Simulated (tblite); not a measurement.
**CH4Cl2NV (SMILES [CH3][V](=[NH])([Cl])[Cl]) at IPEA1-xTB**

Aim: the vertical ionisation energy of CH4Cl2NV at IPEA1-xTB, from 2 runs. Input form: an ASE script.

The calculation is run with tblite 0.8.0.

6 further runs of the same task are left out: 6 set aside as unsound or not needed.

### Step 1. The molecule

The species is CH4Cl2NV (9 atoms), meant as a singlet with charge 0. As SMILES, `[CH3][V](=[NH])([Cl])[Cl]`. Geometry: a GFN2-xTB relaxation, a rough one for these elements and not checked as a minimum.

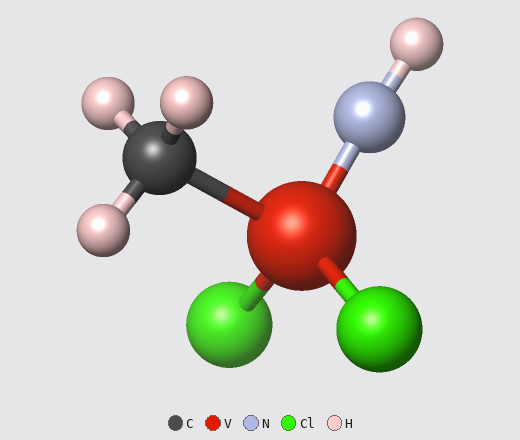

The structure, seen from a chosen angle (carbon dark grey, vanadium red, nitrogen light blue, chlorine green, hydrogen pink).

### Step 2. The energy at IPEA1-xTB

File script.py:

```python
import json
import numpy as np
from ase.io.zmatrix import parse_zmatrix
from tblite.ase import TBLite
from ase.units import kcal, mol as mol_
from ase.units import Debye

molecule = parse_zmatrix("""
C
V 1 2.042924
N 2 1.59062 1 97.50608
Cl 2 2.005125 3 114.75116 1 -108.9628
Cl 2 2.005399 3 114.69728 1 109.05973
H 1 1.09302 2 111.96847 3 -59.90251
H 1 1.096078 6 108.93794 2 117.46601
H 1 1.093097 6 108.60236 7 118.55938
H 3 1.01897 1 135.82094 6 -53.35326
""")
start = molecule.get_positions()

molecule.calc = TBLite(method="IPEA1-xTB")
print(f"Energy: {molecule.get_potential_energy() / (kcal / mol_):.6f} kcal/mol")
print(f"Dipole: {np.linalg.norm(molecule.get_dipole_moment()) / Debye:.4f} D")
print("Charges:", np.round(molecule.get_charges(), 4))
json.dump(dict(energy=molecule.get_potential_energy(), forces=molecule.get_forces().tolist(), dipole=molecule.get_dipole_moment().tolist(), charges=molecule.get_charges().tolist(),
               symbols=molecule.get_chemical_symbols(), start=start.tolist(), final=molecule.positions.tolist()), open("results.json", "w"))
```

Command:

```
$ python script.py
```

Output:

```text
------------------------------------------------------------
  cycle        total energy    energy error   density error
------------------------------------------------------------
      1     -14.68554430916  -1.4845412E+01   8.6354143E-01
      2     -22.74616496443  -8.0606207E+00   2.1783352E+00
      3     -16.22832200652   6.5178430E+00   5.8487120E-01
      4     -18.83250987659  -2.6041879E+00   6.3943731E-02
      5     -18.83233786528   1.7201131E-04   6.0668946E-02
      6     -18.84050014273  -8.1622774E-03   3.1595372E-02
      7     -18.84414377081  -3.6436281E-03   1.7387892E-02
      8     -18.84515503161  -1.0112608E-03   2.7185149E-03
      9     -18.84501765829   1.3737332E-04   4.9650052E-03
     10     -18.84514015832  -1.2250003E-04   2.7039547E-03
     11     -18.84516309450  -2.2936176E-05   7.7836266E-04
     12     -18.84516434085  -1.2463531E-06   1.2923526E-04
     13     -18.84516437738  -3.6524117E-08   4.0654092E-05
     14     -18.84516437917  -1.7979040E-09   5.8977829E-06
------------------------------------------------------------

 total:                                   0.006 sec
Energy: -11825.519185 kcal/mol
Dipole: 2.1083 D
Charges: [-0.0744  0.3326 -0.3274 -0.1428 -0.1429  0.05    0.0573  0.0503  0.1973]
```

It took 0.46 s on 1 thread of Arm Neoverse V2, shared host.

### Step 3. The doublet cation at the same level

script.py, as its differences from that of step 2:

```diff
@@ -1 +1,2 @@
+# IPEA1-xTB single point with ASE
 import json
@@ -4,3 +5,3 @@
 from tblite.ase import TBLite
-from ase.units import kcal, mol as mol_
+from ase.units import Hartree
 from ase.units import Debye
@@ -20,4 +21,4 @@
 
-molecule.calc = TBLite(method="IPEA1-xTB")
-print(f"Energy: {molecule.get_potential_energy() / (kcal / mol_):.6f} kcal/mol")
+molecule.calc = TBLite(method="IPEA1-xTB", charge=1, multiplicity=2)
+print(f"Energy: {molecule.get_potential_energy() / Hartree:.6f} Eh")
 print(f"Dipole: {np.linalg.norm(molecule.get_dipole_moment()) / Debye:.4f} D")
```

Command:

```
$ python script.py
```

Output:

```text
------------------------------------------------------------
  cycle        total energy    energy error   density error
------------------------------------------------------------
      1     -14.98701333931  -1.5146881E+01   8.1577267E-01
      2     -17.64600188472  -2.6589885E+00   2.1765346E+00
      3     -15.66424783431   1.9817541E+00   5.7764970E-01
      4     -18.00369428610  -2.3394465E+00   2.4514144E-01
      5     -18.00932900595  -5.6347199E-03   2.1962333E-01
      6     -18.22317002048  -2.1384101E-01   9.4933495E-02
      7     -18.26766082308  -4.4490803E-02   8.8291503E-02
      8     -18.24951897360   1.8141849E-02   1.1238960E-01
      9     -18.27952355206  -3.0004578E-02   6.4511536E-02
     10     -18.29194645869  -1.2422907E-02   3.4333726E-02
     11     -18.29732304921  -5.3765905E-03   2.6410531E-03
     12     -18.29682631380   4.9673540E-04   1.0881811E-02
     13     -18.29732472163  -4.9840783E-04   2.4889006E-03
     14     -18.29734489088  -2.0169244E-05   1.1768274E-03
     15     -18.29735121370  -6.3228252E-06   9.6352431E-05
     16     -18.29735121210   1.6033290E-09   8.9065393E-05
     17     -18.29735124878  -3.6684089E-08   7.8107985E-06
------------------------------------------------------------

 total:                                   0.007 sec
Energy: -18.297351 Eh
Dipole: 5.8053 D
Charges: [-0.0078  0.4112 -0.2263  0.0906  0.0905  0.1217  0.1308  0.1221  0.2672]
```

Wall time 0.44 s (1 thread of Arm Neoverse V2, shared host).

### Step 4. Results

Level: IPEA1-xTB.

| quantity | value |
| --- | --- |
| singlet CH4Cl2NV: total energy | -18.84516 Eh |
| singlet CH4Cl2NV: dipole moment | 2.11 D |
| singlet CH4Cl2NV: largest force on an atom | 1.578 eV/Å |
| doublet cation: total energy | -18.29735 Eh |
| doublet cation: largest force on an atom | 2.636 eV/Å |
| vertical ionisation energy (to the doublet cation) | 14.907 eV |

Removing an electron at fixed nuclei costs 14.91 eV (1438 kJ/mol). The largest force (singlet CH4Cl2NV) is 1.58 eV/Å: the shape isn't a stationary point for this species at this level. No empirical shift is applied, and without it xTB methods put this difference several eV too high.
